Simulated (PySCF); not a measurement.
Geometry relaxation, with input and output: C$_{4}$H$_{5}$ClGe

C$_{4}$H$_{5}$ClGe, computed with PBE0-D3(BJ)/def2-SVP geometry optimisation, gas phase (PySCF 2.14.0).

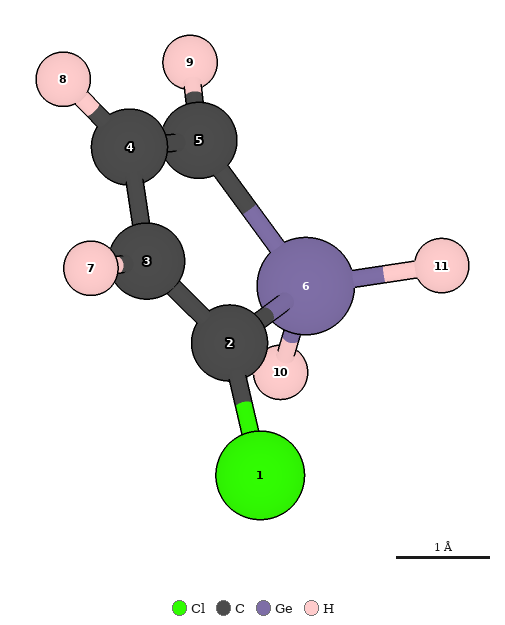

*The starting structure (ball-and-stick view, seen at a tilt; atoms are numbered from 1 in the order of the input). Sticks mark near contacts.*

Summary

- outcome: converged
- total energy: −2691.478919 hartree
- dipole moment: 1.41 D
- point group: Cs
- hardware: 1 CPU thread, shared host
- wall time: 53 s
- peak memory: 0.51 GiB

Input
```
{"job": {"xc": "PBE0", "basis": "def2-SVP", "d3": "d3bj", "grid": 1, "shake": 0.01, "kind": "geom"}, "charge": 0, "multiplicity": 1}
Cl    -2.571760    -1.266070    -0.771640
C     -1.082050    -0.596520    -0.328760
C     -0.024100    -1.346440    -0.061760
C      1.238400    -0.617860     0.308840
C      1.163910     0.711570     0.340980
Ge    -0.631520     1.314260    -0.132430
H      0.016720    -2.424920    -0.090170
H      2.109580    -1.186280     0.536030
H      2.023170     1.317610     0.633540
H     -1.427550     1.991260     0.947100
H     -0.776680     2.077560    -1.397390
```

The first line tells a small driver script what to run in PySCF; the rest is the geometry in Å.

Launch command:
```bash
OMP_NUM_THREADS=1 python <driver script> task.json out
```

The program's output
```
step   0  E = -2691.47349621  max force = 0.041608
step   1  E = -2691.47842514  max force = 0.009300
step   2  E = -2691.47873486  max force = 0.005073
step   3  E = -2691.47887019  max force = 0.002470
step   4  E = -2691.47886926  max force = 0.002953
step   5  E = -2691.47891718  max force = 0.000587
step   6  E = -2691.47891926  max force = 0.000060
optimisation converged
```

Trajectory as extended XYZ (Å, eV, eV/Å), 7 frames, from step=0 to step=6
```
11
Properties=species:S:1:pos:R:3:forces:R:3 step=0 energy=-73238.72427
Cl   -2.5718   -1.2661   -0.7716   -0.8911  -0.2058  -0.2523
C    -1.0820   -0.5965   -0.3288   -0.5433   0.7326  -0.1149
C    -0.0241   -1.3464   -0.0618    2.1396   0.1251   0.5268
C     1.2384   -0.6179    0.3088   -2.1084  -0.3332  -0.5461
C     1.1639    0.7116    0.3410    0.4087   1.2138   0.2320
Ge   -0.6315    1.3143   -0.1324    0.5565  -1.3009   0.4040
H     0.0167   -2.4249   -0.0902   -0.2831  -0.5381  -0.0992
H     2.1096   -1.1863    0.5360    0.9732  -0.5288   0.2577
H     2.0232    1.3176    0.6335    0.0219   0.1088  -0.0536
H    -1.4276    1.9913    0.9471   -0.2623   0.2476   0.5126
H    -0.7767    2.0776   -1.3974   -0.0118   0.4788  -0.8671
11
Properties=species:S:1:pos:R:3:forces:R:3 step=1 energy=-73238.85839
Cl   -5.0972   -3.7769   -2.0928    0.4782   0.1596   0.1417
C    -3.5700   -3.0874   -1.6354   -0.1836  -0.0923  -0.0615
C    -2.4525   -3.7930   -1.3571   -0.3342  -0.0426  -0.0796
C    -1.2591   -3.0142   -0.9878    0.3833  -0.0685   0.1273
C    -1.3265   -1.6654   -0.9465   -0.1745  -0.2501  -0.0874
Ge   -3.1433   -1.1865   -1.4323   -0.1056   0.3428  -0.0834
H    -2.4240   -4.8868   -1.3967    0.0479   0.0248   0.0082
H    -0.3338   -3.5646   -0.7460   -0.2001   0.1166  -0.0687
H    -0.4749   -1.0404   -0.6814    0.0294   0.0580   0.0201
H    -3.9467   -0.4935   -0.3072    0.0560  -0.0946  -0.1331
H    -3.2815   -0.3831   -2.7532    0.0032  -0.1537   0.2164
11
Properties=species:S:1:pos:R:3:forces:R:3 step=2 energy=-73238.86682
Cl   -5.0623   -3.7835   -2.0834    0.0226   0.0850   0.0122
C    -3.5615   -3.0694   -1.6315   -0.1353  -0.2463  -0.0507
C    -2.4559   -3.7898   -1.3561    0.0463  -0.0165   0.0118
C    -1.2498   -3.0262   -0.9858   -0.1829   0.1098  -0.0403
C    -1.3393   -1.6793   -0.9515    0.2608   0.0157   0.0667
Ge   -3.1471   -1.1697   -1.4322    0.0303  -0.0135   0.0031
H    -2.4349   -4.8829   -1.3996   -0.0137   0.0042  -0.0040
H    -0.3280   -3.5718   -0.7499   -0.0360   0.0439  -0.0132
H    -0.4887   -1.0500   -0.6859    0.0005   0.0496   0.0042
H    -3.9540   -0.4883   -0.3169    0.0006  -0.0132  -0.0008
H    -3.2881   -0.3808   -2.7434    0.0068  -0.0189   0.0110
11
Properties=species:S:1:pos:R:3:forces:R:3 step=3 energy=-73238.87050
Cl   -5.0697   -3.7709   -2.0842   -0.0311   0.0153  -0.0066
C    -3.5643   -3.0782   -1.6322   -0.0784  -0.0483  -0.0236
C    -2.4582   -3.7958   -1.3567    0.0562   0.1270   0.0164
C    -1.2601   -3.0170   -0.9885    0.0700  -0.0678   0.0147
C    -1.3285   -1.6702   -0.9484   -0.0626  -0.0045  -0.0168
Ge   -3.1420   -1.1766   -1.4306    0.0442  -0.0117   0.0307
H    -2.4297   -4.8885   -1.3989    0.0115   0.0047   0.0049
H    -0.3403   -3.5620   -0.7557    0.0602  -0.0339   0.0152
H    -0.4776   -1.0397   -0.6824   -0.0259  -0.0241  -0.0095
H    -3.9530   -0.4999   -0.3192   -0.0342   0.0150   0.0378
H    -3.2862   -0.3929   -2.7393   -0.0099   0.0281  -0.0632
11
Properties=species:S:1:pos:R:3:forces:R:3 step=4 energy=-73238.87048
Cl   -5.0820   -3.7594   -2.0861    0.0711  -0.0289   0.0193
C    -3.5688   -3.0826   -1.6335    0.0455   0.1332   0.0185
C    -2.4548   -3.7888   -1.3562   -0.0372  -0.1519  -0.0191
C    -1.2513   -3.0195   -0.9869   -0.0792   0.0382  -0.0218
C    -1.3284   -1.6731   -0.9485   -0.0040   0.0204   0.0006
Ge   -3.1434   -1.1809   -1.4305    0.0029   0.0088   0.0089
H    -2.4242   -4.8814   -1.3976    0.0077  -0.0239   0.0014
H    -0.3301   -3.5650   -0.7540   -0.0026  -0.0128  -0.0021
H    -0.4805   -1.0394   -0.6833   -0.0045   0.0040  -0.0019
H    -3.9572   -0.5049   -0.3170   -0.0018   0.0049   0.0058
H    -3.2889   -0.3966   -2.7426    0.0021   0.0080  -0.0095
11
Properties=species:S:1:pos:R:3:forces:R:3 step=5 energy=-73238.87178
Cl   -5.0749   -3.7665   -2.0844    0.0172  -0.0045   0.0056
C    -3.5664   -3.0797   -1.6326    0.0056   0.0242   0.0021
C    -2.4558   -3.7918   -1.3566   -0.0089  -0.0302  -0.0056
C    -1.2542   -3.0196   -0.9878   -0.0159   0.0139  -0.0052
C    -1.3297   -1.6727   -0.9488   -0.0023  -0.0052   0.0000
Ge   -3.1432   -1.1775   -1.4301    0.0025   0.0056   0.0055
H    -2.4262   -4.8847   -1.3984    0.0026  -0.0022   0.0008
H    -0.3327   -3.5652   -0.7550   -0.0022  -0.0012  -0.0016
H    -0.4810   -1.0404   -0.6835   -0.0002   0.0036  -0.0007
H    -3.9569   -0.5011   -0.3163    0.0005  -0.0024  -0.0007
H    -3.2884   -0.3925   -2.7426    0.0012  -0.0017  -0.0002
11
Properties=species:S:1:pos:R:3:forces:R:3 step=6 energy=-73238.87184
Cl   -5.0731   -3.7683   -2.0831   -0.0012  -0.0009   0.0007
C    -3.5658   -3.0791   -1.6322   -0.0015   0.0004  -0.0012
C    -2.4558   -3.7924   -1.3572    0.0016  -0.0003  -0.0006
C    -1.2548   -3.0191   -0.9887    0.0001  -0.0004  -0.0008
C    -1.3301   -1.6724   -0.9489    0.0001   0.0000   0.0007
Ge   -3.1433   -1.1769   -1.4294    0.0006   0.0021   0.0031
H    -2.4260   -4.8853   -1.3991    0.0008   0.0000   0.0000
H    -0.3331   -3.5646   -0.7565    0.0012  -0.0006  -0.0007
H    -0.4814   -1.0400   -0.6838   -0.0007   0.0005  -0.0009
H    -3.9573   -0.5013   -0.3155   -0.0012  -0.0005   0.0015
H    -3.2888   -0.3922   -2.7418    0.0003  -0.0002  -0.0017
```

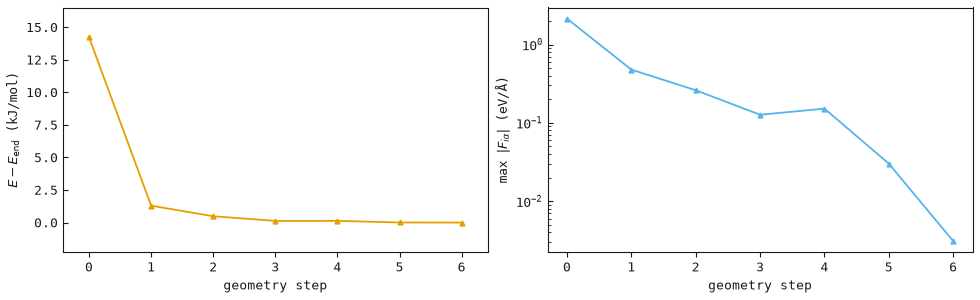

*Progress of the relaxation, step by step (steps are counted from 0).*

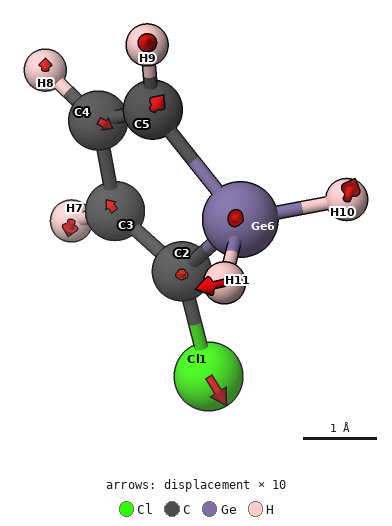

*The starting structure with the displacements as red arrows, magnified 10 times (ball-and-stick view, seen at a tilt). The two geometries are laid on each other by the best rigid fit.*

The largest move after the best rigid fit is that of Cl1, 0.049 Å. By element the largest moves are Cl 0.049 Å, H 0.048 Å, Ge 0.034 Å, C 0.034 Å. Among the contacts that change: Ge6–H11 1.485 → 1.536 Å, Ge6–H10 1.502 → 1.536 Å, C4–H8 1.065 → 1.096 Å, C3–C4 1.504 → 1.475 Å. Among the angles that change: C4–C3–H7 117.3° → 120.7°, C2–C3–H7 126.2° → 122.9°, C4–C5–Ge6 110.7° → 107.4°. Over 6 geometry steps the energy falls by 14.2 kJ/mol. Largest force component: 2.1 eV/Å at the start, 0.0031 eV/Å at the end. (Atoms are counted from 1 in the order of the input.)

Hardware used: one thread of Arm Neoverse V2. The machine was shared with other jobs.
